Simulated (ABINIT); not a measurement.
## TiAs: geometry relaxation (part 1 of 4)

TiAs (2 atoms in the cell), computed with Kohn-Sham DFT of a periodic cell, LDA, HGH LDA, no spin polarisation (ABINIT 10.8.3).

The structure was built on a prototype by a generator; it need not be a known phase.

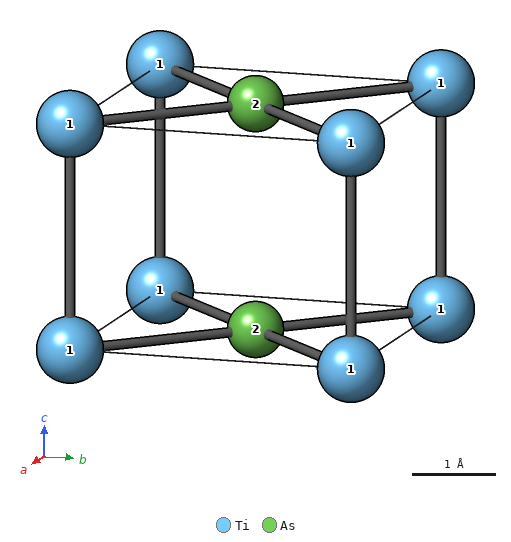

**Figure 1.** The structure as given in the input (ball-and-stick view of the cell of the calculation, seen slightly off an axis; atoms are numbered from 1 in the order of the input). An atom can appear more than once, as a periodic image. Near neighbours in the periodic cell (some may lie outside the picture): Ti has 4 As at 2.54 Å and 2 Ti at 2.81 Å; As has 4 Ti at 2.54 Å.

## The input
```
# Pseudopotentials
pp_dirpath "./"
pseudos "Ti.hgh, As.hgh"

# Structure
acell 6.7771814925 6.7771814925 5.3088453964
rprim
     1.0000000000     0.0000000000     0.0000000000
     0.0000000000     1.0000000000     0.0000000000
     0.0000000000     0.0000000000     1.0000000000
ntypat 2
znucl 22 33
natom 2
typat 1 2
chkprim 0
chksymtnons 0
tolsym 1.0e-6
xred
            0.0            0.0            0.0
            1/2            1/2            0.0

# Plane-wave basis
ecut 38.0
ecutsm 0.5

# k points
kptopt 1
ngkpt 6 6 7
nshiftk 1
shiftk 0.0 0.0 0.0

# Exchange and correlation
ixc 7

# Bands and occupations
nband 9
occopt 3
tsmear 0.05 eV

# SCF cycle
nstep 80
tolvrs 1.0e-12

# Output
iomode 3
prteig 0
prtebands 0
prtwf 0
prtden 0

# Relaxation
ionmov 2
optcell 2
ntime 50
tolmxf 2.0e-5
dilatmx 1.08
```

Run on 1 thread of Arm Neoverse V1, 24 GiB of memory available, shared host.

Command:
```bash
abinit run.abi > log 2>&1
```

## Log
```
.Version 10.8.3 of ABINIT
 Symmetries : space group P4/m m m (#123); Bravais tP (primitive tetrag.)
================================================================================
 Values of the parameters that define the memory need of the present run
     intxc =       0    ionmov =       2      iscf =       7    lmnmax =       6
     lnmax =       6     mgfft =      45  mpssoang =       3    mqgrid =    3001
     natom =       2  nloc_mem =       1    nspden =       1   nspinor =       1
    nsppol =       1      nsym =      16    n1xccc =       0    ntypat =       2
    occopt =       3   xclevel =       1
       mpw =        3460          nfft =       64800          nkpt =          40
================================================================================
================================================================================

--------------------------------------------------------------------------------
------------- Echo of variables that govern the present computation ------------
--------------------------------------------------------------------------------
 -outvars: echo values of preprocessed input variables --------
            acell      6.7771814925E+00  6.7771814925E+00  5.3088453964E+00 Bohr
              amu      4.78800000E+01  7.49215900E+01
          chkprim           0
      chksymtnons           0
          dilatmx      1.08000000E+00
             ecut      3.80000000E+01 Hartree
           ecutsm      5.00000000E-01 Hartree
           ionmov           2
              ixc           7
         kptrlatt        6    0    0      0    6    0      0    0    7
          kptrlen      3.71619178E+01
            natom           2
            nband           9
            ngfft          45      45      32
             nkpt          40
            nstep          80
             nsym          16
            ntime          50
           ntypat           2
           occopt           3
          optcell           2
           prtden           0
        prtebands           0
           prteig           0
            prtwf           0
          spgroup         123
           tolmxf      2.00000000E-05
           tolsym      1.00000000E-06
           tolvrs      1.00000000E-12
           tsmear      1.83746611E-03 Hartree
            typat      1  2
           xangst      0.0000000000E+00  0.0000000000E+00  0.0000000000E+00
                       1.7931649988E+00  1.7931649988E+00  0.0000000000E+00
            xcart      0.0000000000E+00  0.0000000000E+00  0.0000000000E+00
                       3.3885907462E+00  3.3885907462E+00  0.0000000000E+00
             xred      0.0000000000E+00  0.0000000000E+00  0.0000000000E+00
                       5.0000000000E-01  5.0000000000E-01  0.0000000000E+00
            znucl       22.00000   33.00000

================================================================================

 chkinp: Checking input parameters for consistency.

================================================================================
== DATASET  1 ==================================================================

--- !DatasetInfo
iteration_state: {dtset: 1, }
dimensions: {natom: 2, nkpt: 40, mband: 9, nsppol: 1, nspinor: 1, nspden: 1, mpw: 3460, }
cutoff_energies: {ecut:  38.0, pawecutdg:  -1.0, }
electrons: {nelect:   9.00000000E+00, charge:   0.00000000E+00, occopt:   3.00000000E+00, tsmear:   1.83746611E-03, }
meta: {optdriver: 0, ionmov: 2, optcell: 2, iscf: 7, paral_kgb: 0, }
...

 Exchange-correlation functional for the present dataset will be:
  LDA: Perdew-Wang 92 LSD fit to Ceperley-Alder data - ixc=7
  J.P.Perdew and Y.Wang, PRB 45, 13244 (1992)

 Real(R)+Recip(G) space primitive vectors, cartesian coordinates (Bohr,Bohr^-1):
 R(1)=  6.7771815  0.0000000  0.0000000  G(1)=  0.1475540  0.0000000  0.0000000
 R(2)=  0.0000000  6.7771815  0.0000000  G(2)=  0.0000000  0.1475540  0.0000000
 R(3)=  0.0000000  0.0000000  5.3088454  G(3)=  0.0000000  0.0000000  0.1883649
 Unit cell volume ucvol=  2.4383627E+02 bohr^3
 Angles (23,13,12)=  9.00000000E+01  9.00000000E+01  9.00000000E+01 degrees

 getcut: wavevector=  0.0000  0.0000  0.0000  ngfft=  45  45  32
         ecut(hartree)=     44.323   => boxcut(ratio)=   2.01126

--- Pseudopotential description ------------------------------------------------
- pspini: atom type   1  psp file is ./Ti.hgh
  22.00000   4.00000     10605                znucl, zion, pspdat
    3    1    2    0      2001   0.00000      pspcod,pspxc,lmax,lloc,mmax,r2well

 pspatm : COMMENT -
  the projectors are not normalized,
  so that the KB energies are not consistent with
  definition in PRB44, 8503 (1991).
  However, this does not influence the results obtained hereafter.

- pspini: atom type   2  psp file is ./As.hgh
  33.00000   5.00000     10605                znucl, zion, pspdat
    3    1    2    0      2001   0.00000      pspcod,pspxc,lmax,lloc,mmax,r2well

 pspatm : COMMENT -
  the projectors are not normalized,
  so that the KB energies are not consistent with
  definition in PRB44, 8503 (1991).
  However, this does not influence the results obtained hereafter.

   1.93713116E+02                                ecore*ucvol(ha*bohr**3)
--------------------------------------------------------------------------------

================================================================================

=== [ionmov= 2] Broyden-Fletcher-Goldfarb-Shanno method (forces)
================================================================================

--- Iteration: ( 1/50) Internal Cycle: (1/1)
--------------------------------------------------------------------------------

---SELF-CONSISTENT-FIELD CONVERGENCE--------------------------------------------

--- !BeginCycle
iteration_state: {dtset: 1, itime: 1, icycle: 1, }
solver: {iscf: 7, nstep: 80, nline: 4, wfoptalg: 0, }
tolerances: {tolvrs: 1.00E-12, }
...

     iter   Etot(hartree)      deltaE(h)  residm     vres2
 ETOT  1  -9.4055337688489    -9.406E+00 1.158E-01 3.353E+03
 ETOT  2  -9.4608070599114    -5.527E-02 1.441E-02 3.974E+03
 ETOT  3  -9.9395268414451    -4.787E-01 3.819E-02 9.198E+01
 ETOT  4  -9.9555160481813    -1.599E-02 1.751E-01 3.810E+00
 ETOT  5  -9.9565628772028    -1.047E-03 1.349E-02 6.451E-02
 ETOT  6  -9.9565664086878    -3.531E-06 5.543E-03 1.190E-01
 ETOT  7  -9.9565861837549    -1.978E-05 1.281E-03 9.559E-04
 ETOT  8  -9.9565863784094    -1.947E-07 6.278E-04 3.455E-05
 ETOT  9  -9.9565863885960    -1.019E-08 7.230E-04 6.005E-08
 ETOT 10  -9.9565863887845    -1.886E-10 1.095E-03 1.712E-09
 ETOT 11  -9.9565863888009    -1.634E-11 3.584E-03 3.510E-09
 ETOT 12  -9.9565863888033    -2.474E-12 2.083E-03 6.464E-11
 ETOT 13  -9.9565863888037    -3.837E-13 9.289E-05 1.296E-12
 ETOT 14  -9.9565863888039    -1.492E-13 1.907E-04 3.642E-13

 At SCF step   14       vres2   =  3.64E-13 < tolvrs=  1.00E-12 =>converged.

 Cartesian components of stress tensor (hartree/bohr^3)
  sigma(1 1)=  1.37243641E-04  sigma(3 2)=  0.00000000E+00
  sigma(2 2)=  1.37243641E-04  sigma(3 1)=  0.00000000E+00
  sigma(3 3)=  1.15357613E-04  sigma(2 1)=  0.00000000E+00

--- !ResultsGS
iteration_state: {dtset: 1, itime: 1, icycle: 1, }
comment   : Summary of ground state results
lattice_vectors:
- [  6.7771815,   0.0000000,   0.0000000, ]
- [  0.0000000,   6.7771815,   0.0000000, ]
- [  0.0000000,   0.0000000,   5.3088454, ]
lattice_lengths: [   6.77718,    6.77718,    5.30885, ]
lattice_angles: [ 90.000,  90.000,  90.000, ] # degrees, (23, 13, 12)
lattice_volume:   2.4383627E+02
convergence: {deltae: -1.492E-13, res2:  3.642E-13, residm:  1.907E-04, diffor: null, }
etotal    :  -9.95658639E+00
entropy   :   0.00000000E+00
fermie    :   2.32010809E-01
cartesian_stress_tensor: # hartree/bohr^3
- [  1.37243641E-04,   0.00000000E+00,   0.00000000E+00, ]
- [  0.00000000E+00,   1.37243641E-04,   0.00000000E+00, ]
- [  0.00000000E+00,   0.00000000E+00,   1.15357613E-04, ]
pressure_GPa:  -3.8232E+00
xred      :
- [  0.0000E+00,   0.0000E+00,   0.0000E+00, Ti]
- [  5.0000E-01,   5.0000E-01,   0.0000E+00, As]
cartesian_forces: # hartree/bohr
- [ -0.00000000E+00,  -0.00000000E+00,  -0.00000000E+00, ]
- [ -0.00000000E+00,  -0.00000000E+00,  -0.00000000E+00, ]
force_length_stats: {min:   0.00000000E+00, max:   0.00000000E+00, mean:   0.00000000E+00, }
...

 Integrated electronic density in atomic spheres:
 ------------------------------------------------
 Atom  Sphere_radius  Integrated_density
    1        2.00000          1.85556955
    2        2.00000          2.47517431

---OUTPUT-----------------------------------------------------------------------

 Cartesian coordinates (xcart) [bohr]
  0.00000000000000E+00  0.00000000000000E+00  0.00000000000000E+00
  3.38859074625000E+00  3.38859074625000E+00  0.00000000000000E+00
 Reduced coordinates (xred)
  0.00000000000000E+00  0.00000000000000E+00  0.00000000000000E+00
  5.00000000000000E-01  5.00000000000000E-01  0.00000000000000E+00
 Cartesian forces (fcart) [Ha/bohr]; max,rms= 0.00000E+00 0.00000E+00 (free atoms)
 -0.00000000000000E+00 -0.00000000000000E+00 -0.00000000000000E+00
 -0.00000000000000E+00 -0.00000000000000E+00 -0.00000000000000E+00
 Gradient of E wrt nuclear positions in reduced coordinates (gred)
  0.00000000000000E+00  0.00000000000000E+00  0.00000000000000E+00
  0.00000000000000E+00  0.00000000000000E+00  0.00000000000000E+00
 Scale of Primitive Cell (acell) [bohr]
  6.77718149250000E+00  6.77718149250000E+00  5.30884539640000E+00
 Real space primitive translations (rprimd) [bohr]
  6.77718149250000E+00  0.00000000000000E+00  0.00000000000000E+00
  0.00000000000000E+00  6.77718149250000E+00  0.00000000000000E+00
  0.00000000000000E+00  0.00000000000000E+00  5.30884539640000E+00
 Unitary Cell Volume (ucvol) [Bohr^3]=  2.43836272334383E+02
 Angles (23,13,12)= [degrees]
  9.00000000000000E+01  9.00000000000000E+01  9.00000000000000E+01
 Lengths [Bohr]
  6.77718149250000E+00  6.77718149250000E+00  5.30884539640000E+00
 Stress tensor in cartesian coordinates (strten) [Ha/bohr^3]
  1.37243640628327E-04  0.00000000000000E+00  0.00000000000000E+00
  0.00000000000000E+00  1.37243640628327E-04  0.00000000000000E+00
  0.00000000000000E+00  0.00000000000000E+00  1.15357613463108E-04
 Total energy (etotal) [Ha]= -9.95658638880388E+00

--- Iteration: ( 2/50) Internal Cycle: (1/1)
--------------------------------------------------------------------------------

---SELF-CONSISTENT-FIELD CONVERGENCE--------------------------------------------

--- !BeginCycle
iteration_state: {dtset: 1, itime: 2, icycle: 1, }
solver: {iscf: 7, nstep: 80, nline: 4, wfoptalg: 0, }
tolerances: {tolvrs: 1.00E-12, }
...

     iter   Etot(hartree)      deltaE(h)  residm     vres2
 ETOT  1  -9.9568765947260    -9.957E+00 6.164E-02 1.695E-01
 ETOT  2  -9.9568774496588    -8.549E-07 4.131E-04 1.819E-01
 ETOT  3  -9.9569012832215    -2.383E-05 1.657E-03 7.017E-03
 ETOT  4  -9.9569021984151    -9.152E-07 4.190E-04 3.206E-05
 ETOT  5  -9.9569022035505    -5.135E-09 1.051E-03 5.628E-07
 ETOT  6  -9.9569022036868    -1.364E-10 2.984E-04 7.749E-09
 ETOT  7  -9.9569022036912    -4.395E-12 4.803E-04 1.330E-10
 ETOT  8  -9.9569022036913    -7.816E-14 1.701E-04 2.705E-12
 ETOT  9  -9.9569022036914    -1.066E-13 1.817E-04 4.802E-15

 At SCF step    9       vres2   =  4.80E-15 < tolvrs=  1.00E-12 =>converged.

 Cartesian components of stress tensor (hartree/bohr^3)
  sigma(1 1)=  8.94405470E-05  sigma(3 2)=  0.00000000E+00
  sigma(2 2)=  8.94405470E-05  sigma(3 1)=  0.00000000E+00
  sigma(3 3)=  9.49599042E-05  sigma(2 1)=  0.00000000E+00

--- !ResultsGS
iteration_state: {dtset: 1, itime: 2, icycle: 1, }
comment   : Summary of ground state results
lattice_vectors:
- [  6.7492777,   0.0000000,   0.0000000, ]
- [  0.0000000,   6.7492777,   0.0000000, ]
- [  0.0000000,   0.0000000,   5.2904729, ]
lattice_lengths: [   6.74928,    6.74928,    5.29047, ]
lattice_angles: [ 90.000,  90.000,  90.000, ] # degrees, (23, 13, 12)
lattice_volume:   2.4099559E+02
convergence: {deltae: -1.066E-13, res2:  4.802E-15, residm:  1.817E-04, diffor: null, }
etotal    :  -9.95690220E+00
entropy   :   0.00000000E+00
fermie    :   2.35947847E-01
cartesian_stress_tensor: # hartree/bohr^3
- [  8.94405470E-05,   0.00000000E+00,   0.00000000E+00, ]
- [  0.00000000E+00,   8.94405470E-05,   0.00000000E+00, ]
- [  0.00000000E+00,   0.00000000E+00,   9.49599042E-05, ]
pressure_GPa:  -2.6856E+00
xred      :
- [  0.0000E+00,   0.0000E+00,   0.0000E+00, Ti]
- [  5.0000E-01,   5.0000E-01,   0.0000E+00, As]
cartesian_forces: # hartree/bohr
- [ -0.00000000E+00,  -0.00000000E+00,  -0.00000000E+00, ]
- [ -0.00000000E+00,  -0.00000000E+00,  -0.00000000E+00, ]
force_length_stats: {min:   0.00000000E+00, max:   0.00000000E+00, mean:   0.00000000E+00, }
...

 Integrated electronic density in atomic spheres:
 ------------------------------------------------
 Atom  Sphere_radius  Integrated_density
    1        2.00000          1.85951684
    2        2.00000          2.48179409

---OUTPUT-----------------------------------------------------------------------

 Cartesian coordinates (xcart) [bohr]
  0.00000000000000E+00  0.00000000000000E+00  0.00000000000000E+00
  3.37463887033155E+00  3.37463887033155E+00  0.00000000000000E+00
 Reduced coordinates (xred)
  0.00000000000000E+00  0.00000000000000E+00  0.00000000000000E+00
  5.00000000000000E-01  5.00000000000000E-01  0.00000000000000E+00
 Cartesian forces (fcart) [Ha/bohr]; max,rms= 0.00000E+00 0.00000E+00 (free atoms)
 -0.00000000000000E+00 -0.00000000000000E+00 -0.00000000000000E+00
 -0.00000000000000E+00 -0.00000000000000E+00 -0.00000000000000E+00
 Gradient of E wrt nuclear positions in reduced coordinates (gred)
  0.00000000000000E+00  0.00000000000000E+00  0.00000000000000E+00
  0.00000000000000E+00  0.00000000000000E+00  0.00000000000000E+00
 Scale of Primitive Cell (acell) [bohr]
  6.74927774066311E+00  6.74927774066311E+00  5.29047292434480E+00
 Real space primitive translations (rprimd) [bohr]
  6.74927774066311E+00  0.00000000000000E+00  0.00000000000000E+00
  0.00000000000000E+00  6.74927774066311E+00  0.00000000000000E+00
  0.00000000000000E+00  0.00000000000000E+00  5.29047292434480E+00
 Unitary Cell Volume (ucvol) [Bohr^3]=  2.40995590613487E+02
 Angles (23,13,12)= [degrees]
  9.00000000000000E+01  9.00000000000000E+01  9.00000000000000E+01
 Lengths [Bohr]
  6.74927774066311E+00  6.74927774066311E+00  5.29047292434480E+00
 Stress tensor in cartesian coordinates (strten) [Ha/bohr^3]
  8.94405470076710E-05  0.00000000000000E+00  0.00000000000000E+00
  0.00000000000000E+00  8.94405470076719E-05  0.00000000000000E+00
  0.00000000000000E+00  0.00000000000000E+00  9.49599042175046E-05
 Total energy (etotal) [Ha]= -9.95690220369143E+00

 Difference of energy with previous step (new-old):
           Absolute (Ha)=-3.15815E-04
           Relative     =-3.17187E-05

--- Iteration: ( 3/50) Internal Cycle: (1/1)
--------------------------------------------------------------------------------

---SELF-CONSISTENT-FIELD CONVERGENCE--------------------------------------------
```

The LDA cell relaxation behind this (2 atoms in its input) took 3.9 min (wall time) on one thread of Arm Neoverse V1. The machine was shared with other jobs.
